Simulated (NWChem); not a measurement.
**Energy and gradient calculation of LiO (part 1 of 3)**

The run: energy and gradient calculation of LiO (lithium oxide), multiplicity 2, SMILES [Li][O]. Method and program: SVWN5/def2-SVP, UKS (NWChem 7.3.0).

The geometry comes from this level: PBE0-D4/def2-TZVP.

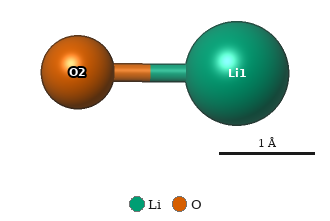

Figure 1. The structure (ball-and-stick view, seen on its broad side; atoms are numbered from 1 in the order of the input). Sticks mark near contacts. Bond lengths as drawn: Li–O 1.68 Å.

### Input
```
start lio
title "LiO"
memory total 2200 mb
geometry units angstroms noautosym nocenter noautoz
  Li     0.000000     0.000000    -0.057440
  O      0.000000     0.000000     1.623240
end
basis spherical bse
  * library def2-SVP
end
dft
  xc slater vwn_5
  mult 2
  grid xfine
  convergence energy 1e-08
  iterations 100
  mulliken
  print medium
end
task dft gradient
```

Run on 1 thread of Intel Xeon (Granite Rapids), 12 GiB of memory available, shared host.

Run as:
```bash
nwchem lio.nw > lio.out
```

### Output
```
Northwest Computational Chemistry Package (NWChem) 7.3.0
             --------------------------------------------------------

           Job information
           ---------------

    nwchem branch   = 7.3.0
    use scalapack   = T
    input           = lio.nw
    prefix          = lio.
    data base       = ./lio.db
    status          = startup
    nproc           =        1

           Memory information
           ------------------

    heap     =     72089598 doubles =      550.0 Mbytes
    stack    =     72089595 doubles =      550.0 Mbytes
    global   =    144179200 doubles =     1100.0 Mbytes (distinct from heap & stack)
    total    =    288358393 doubles =     2200.0 Mbytes
    verify   = yes
    hardfail = no

           Directory information
           ---------------------

  0 permanent = .
  0 scratch   = .

                                NWChem Input Module
                                -------------------

                                        LiO
                                        ---

 Scaling coordinates for geometry "geometry" by  1.889725989
 (inverse scale =  0.529177249)

                             Geometry "geometry" -> ""
                             -------------------------

 Output coordinates in angstroms (scale by  1.889725989 to convert to a.u.)

  No.       Tag          Charge          X              Y              Z
 ---- ---------------- ---------- -------------- -------------- --------------
    1 Li                   3.0000     0.00000000     0.00000000    -0.05744000
    2 O                    8.0000     0.00000000     0.00000000     1.62324000

      Atomic Mass
      -----------

      Li                 7.016000
      O                 15.994910

 Effective nuclear repulsion energy (a.u.)       7.5566163553

            Nuclear Dipole moment (a.u.)
            ----------------------------
        X                 Y               Z
 ---------------- ---------------- ----------------
     0.0000000000     0.0000000000    24.2141929273

            XYZ format geometry
            -------------------
     2
 geometry
 Li                    0.00000000     0.00000000    -0.05744000
 O                     0.00000000     0.00000000     1.62324000

 ==============================================================================
                                internuclear distances
 ------------------------------------------------------------------------------
       center one      |      center two      | atomic units |  angstroms
 ------------------------------------------------------------------------------
    2 O                |   1 Li               |     3.17602  |     1.68068
 ------------------------------------------------------------------------------
                         number of included internuclear distances:          1
 ==============================================================================

 Summary of "ao basis" -> "" (spherical)
 ------------------------------------------------------------------------------
       Tag                 Description            Shells   Functions and Types
 ---------------- ------------------------------  ------  ---------------------
 *                          def2-SVP                  on all atoms

                                 NWChem DFT Module
                                 -----------------

                                        LiO

                      Basis "ao basis" -> "ao basis" (spherical)
                      -----
  [basis functions not shown]

 Summary of "ao basis" -> "ao basis" (spherical)
 ------------------------------------------------------------------------------
       Tag                 Description            Shells   Functions and Types
 ---------------- ------------------------------  ------  ---------------------
 Li                         def2-SVP                 5        9   3s2p
 O                          def2-SVP                 6       14   3s2p1d

 Summary of "ao basis" -> "ao basis" (spherical)
 ------------------------------------------------------------------------------
       Tag                 Description            Shells   Functions and Types
 ---------------- ------------------------------  ------  ---------------------
 Li                         def2-SVP                 5        9   3s2p
 O                          def2-SVP                 6       14   3s2p1d

  Caching 1-el integrals
  itol2e modified to match energy
  convergence criterion.
  tol_rho modified to match energy
  convergence criterion.

            General Information
            -------------------
          SCF calculation type: DFT
          Wavefunction type:  spin polarized.
          No. of atoms     :     2
          No. of electrons :    11
           Alpha electrons :     6
            Beta electrons :     5
          Charge           :     0
          Spin multiplicity:     2
          Use of symmetry is: off; symmetry adaption is: off
          Maximum number of iterations: 100
          AO basis - number of functions:    23
                     number of shells:    11
          Convergence on energy requested:  1.00D-08
          Convergence on density requested:  1.00D-05
          Convergence on gradient requested:  5.00D-04

              XC Information
              --------------
                        Slater Exchange Functional  1.000 local
                      VWN V Correlation Functional  1.000 local

             Grid Information
             ----------------
          Grid used for XC integration:  xfine
          Radial quadrature: Mura-Knowles
          Angular quadrature: Lebedev.
          Tag              B.-S. Rad. Rad. Pts. Rad. Cut. Ang. Pts.
          ---              ---------- --------- --------- ---------
          Li                  1.45      100          12.0      1454
          O                   0.60      100           8.0      1454
          Grid pruning is: on
          Number of quadrature shells:   200
          Spatial weights used:  Erf1

          Convergence Information
          -----------------------
          Convergence aids based upon iterative change in
          total energy or number of iterations.
          Levelshifting, if invoked, occurs when the
          HOMO/LUMO gap drops below (HL_TOL):  1.00D-02
          DIIS, if invoked, will attempt to extrapolate
          using up to (NFOCK): 10 stored Fock matrices.

                    Damping( 0%)  Levelshifting(0.5)       DIIS
                  --------------- ------------------- ---------------
          dE  on:    start            ASAP                start
          dE off:    2 iters        100 iters           100 iters

      Screening Tolerance Information
      -------------------------------
          Density screening/tol_rho:  1.00D-11
          AO Gaussian exp screening on grid/accAOfunc:  18
          CD Gaussian exp screening on grid/accCDfunc:  20
          XC Gaussian exp screening on grid/accXCfunc:  20
          Schwarz screening/accCoul:  1.00D-09

      Superposition of Atomic Density Guess
      -------------------------------------

 Sum of atomic energies:         -82.11621785

      Non-variational initial energy
      ------------------------------

 Total energy =     -81.685912
 1-e energy   =    -127.453616
 2-e energy   =      38.211088
 HOMO         =      -0.436254
 LUMO         =      -0.053305

   Time after variat. SCF:      0.0

     ---------------------------------------------
      Total Density - Mulliken Population Analysis
     ---------------------------------------------

    Atom       Charge   Shell Charges
 -----------   ------   -------------------------------------------------------
    1 Li   3     2.13   1.99  0.04 -0.00  0.06  0.04
    2 O    8     8.87   1.99  1.18  0.81  2.86  2.02  0.00

     --------------------------------------------
      Spin Density - Mulliken Population Analysis
     --------------------------------------------

    Atom       Charge   Shell Charges
 -----------   ------   -------------------------------------------------------
    1 Li   3     0.02   0.00  0.00  0.00  0.00  0.01
    2 O    8     0.98   0.00  0.00  0.00  0.57  0.41  0.00
   Time prior to 1st pass:      0.0

 Grid_pts file          = ./lio.gridpts.0
 Record size in doubles =  12289        No. of grid_pts per rec  =   3070
 Max. records in memory =    106        Max. recs in file   = *********

 Grid integrated density:      10.999999602351
 Requested integration accuracy:   0.10E-07

           Memory utilization after 1st SCF pass:
           Heap Space remaining (MW):       37.23            37230718
          Stack Space remaining (MW):       72.09            72089260

   convergence    iter        energy       DeltaE   RMS-Dens  Diis-err    time
 ---------------- ----- ----------------- --------- --------- ---------  ------
 d= 0,ls=0.0,diis     1    -81.8629019478 -8.94D+01  4.49D-02  1.03D-01     0.1
                                                     5.63D-02  9.95D-02
 Grid integrated density:      10.999999327333
 Requested integration accuracy:   0.10E-07
 d= 0,ls=0.5,diis     2    -80.2519438952  1.61D+00  1.02D-02  3.29D+00     0.2
                                                     6.44D-03  1.55D+00
 Grid integrated density:      10.999999338342
 Requested integration accuracy:   0.10E-07
 d= 0,ls=0.5,diis     3    -80.8749461409 -6.23D-01  8.45D-03  1.99D+00     0.2
                                                     5.13D-03  9.15D-01
 Grid integrated density:      10.999999370922
 Requested integration accuracy:   0.10E-07
 d= 0,ls=0.5,diis     4    -81.2510757224 -3.76D-01  7.41D-03  1.18D+00     0.3
                                                     4.81D-03  5.80D-01
 Grid integrated density:      10.999999408456
 Requested integration accuracy:   0.10E-07
 d= 0,ls=0.5,diis     5    -81.5070876342 -2.56D-01  7.34D-03  6.16D-01     0.3
                                                     6.56D-03  3.50D-01
 Grid integrated density:      10.999999458312
 Requested integration accuracy:   0.10E-07
 d= 0,ls=0.5,diis     6    -81.7043687416 -1.97D-01  4.87D-03  2.28D-01     0.4
                                                     6.38D-03  1.74D-01
 Grid integrated density:      10.999999504324
 Requested integration accuracy:   0.10E-07
 d= 0,ls=0.5,diis     7    -81.8072575078 -1.03D-01  2.60D-03  7.32D-02     0.4
                                                     4.80D-03  7.96D-02
 Grid integrated density:      10.999999534833
 Requested integration accuracy:   0.10E-07
  Resetting Diis
 d= 0,ls=0.5,diis     8    -81.8496681100 -4.24D-02  1.63D-03  3.35D-02     0.5
                                                     3.58D-03  4.48D-02
 Grid integrated density:      10.999999827364
 Requested integration accuracy:   0.10E-07
 d= 0,ls=0.5,diis     9    -81.8695674336 -1.99D-02  5.42D-03  2.26D-02     0.6
                                                     8.38D-03  3.10D-02
 Grid integrated density:      10.999999835994
 Requested integration accuracy:   0.10E-07
 d= 0,ls=0.5,diis    10    -81.8892454275 -1.97D-02  2.46D-03  3.01D-02     0.6
                                                     3.97D-03  2.16D-02
 Grid integrated density:      10.999999844523
 Requested integration accuracy:   0.10E-07
 d= 0,ls=0.5,diis    11    -81.9012569387 -1.20D-02  2.31D-03  1.22D-02     0.7
                                                     2.50D-03  8.14D-03
 Grid integrated density:      10.999999847156
 Requested integration accuracy:   0.10E-07
 d= 0,ls=0.5,diis    12    -81.9080670561 -6.81D-03  1.60D-03  1.08D-03     0.7
                                                     1.89D-03  1.48D-03
 Grid integrated density:      10.999999845655
 Requested integration accuracy:   0.10E-07
 d= 0,ls=0.5,diis    13    -81.9105610375 -2.49D-03  1.18D-03  1.35D-04     0.8
                                                     1.56D-03  1.06D-03
 Grid integrated density:      10.999999841832
 Requested integration accuracy:   0.10E-07
 d= 0,ls=0.5,diis    14    -81.9120383140 -1.48D-03  8.77D-04  3.69D-04     0.8
                                                     1.32D-03  1.07D-03
 Grid integrated density:      10.999999837693
 Requested integration accuracy:   0.10E-07
 d= 0,ls=0.5,diis    15    -81.9130716055 -1.03D-03  5.61D-04  6.12D-04     0.9
                                                     1.14D-03  1.04D-03
 Grid integrated density:      10.999999833680
 Requested integration accuracy:   0.10E-07
 d= 0,ls=0.5,diis    16    -81.9139174384 -8.46D-04  3.47D-04  5.75D-04     1.0
                                                     9.93D-04  8.46D-04
 Grid integrated density:      10.999999830104
 Requested integration accuracy:   0.10E-07
 d= 0,ls=0.5,diis    17    -81.9145945800 -6.77D-04  2.40D-04  4.20D-04     1.0
                                                     8.62D-04  6.19D-04
 Grid integrated density:      10.999999826931
 Requested integration accuracy:   0.10E-07
 d= 0,ls=0.5,diis    18    -81.9150881650 -4.94D-04  1.41D-04  3.36D-04     1.1
                                                     7.37D-04  4.76D-04
 Grid integrated density:      10.999999824213
 Requested integration accuracy:   0.10E-07
 d= 0,ls=0.5,diis    19    -81.9154603153 -3.72D-04  7.72D-05  2.46D-04     1.1
                                                     6.50D-04  3.50D-04
 Grid integrated density:      10.999999821949
 Requested integration accuracy:   0.10E-07
 d= 0,ls=0.5,diis    20    -81.9157513510 -2.91D-04  5.71D-05  1.51D-04     1.2
                                                     5.48D-04  2.32D-04
 Grid integrated density:      10.999999819919
 Requested integration accuracy:   0.10E-07
 d= 0,ls=0.5,diis    21    -81.9159512898 -2.00D-04  4.12D-05  1.08D-04     1.2
                                                     4.63D-04  1.63D-04
 Grid integrated density:      10.999999818160
 Requested integration accuracy:   0.10E-07
 d= 0,ls=0.5,diis    22    -81.9160940759 -1.43D-04  3.11D-05  7.78D-05     1.3
                                                     3.93D-04  1.15D-04
 Grid integrated density:      10.999999816663
 Requested integration accuracy:   0.10E-07
 d= 0,ls=0.5,diis    23    -81.9161976485 -1.04D-04  2.91D-05  5.26D-05     1.4
                                                     3.34D-04  7.92D-05
 Grid integrated density:      10.999999815399
 Requested integration accuracy:   0.10E-07
 d= 0,ls=0.5,diis    24    -81.9162723040 -7.47D-05  2.11D-05  3.33D-05     1.4
                                                     2.80D-04  5.32D-05
 Grid integrated density:      10.999999814289
 Requested integration accuracy:   0.10E-07
 d= 0,ls=0.5,diis    25    -81.9163242630 -5.20D-05  1.81D-05  2.26D-05     1.5
                                                     2.36D-04  3.69D-05
 Grid integrated density:      10.999999813335
 Requested integration accuracy:   0.10E-07
 d= 0,ls=0.5,diis    26    -81.9163610618 -3.68D-05  1.47D-05  1.53D-05     1.5
                                                     1.99D-04  2.57D-05
 Grid integrated density:      10.999999812513
 Requested integration accuracy:   0.10E-07
 d= 0,ls=0.5,diis    27    -81.9163870511 -2.60D-05  1.33D-05  1.05D-05     1.6
                                                     1.68D-04  1.80D-05
 Grid integrated density:      10.999999811810
 Requested integration accuracy:   0.10E-07
 d= 0,ls=0.5,diis    28    -81.9164055636 -1.85D-05  1.08D-05  7.01D-06     1.6
                                                     1.41D-04  1.25D-05
 Grid integrated density:      10.999999811209
 Requested integration accuracy:   0.10E-07
```

Cost: the NWChem run behind this (2 atoms in its input) needed 3.6 s (wall time) on one thread of Intel Xeon 6975P-C (Granite Rapids). The machine was shared with other jobs.
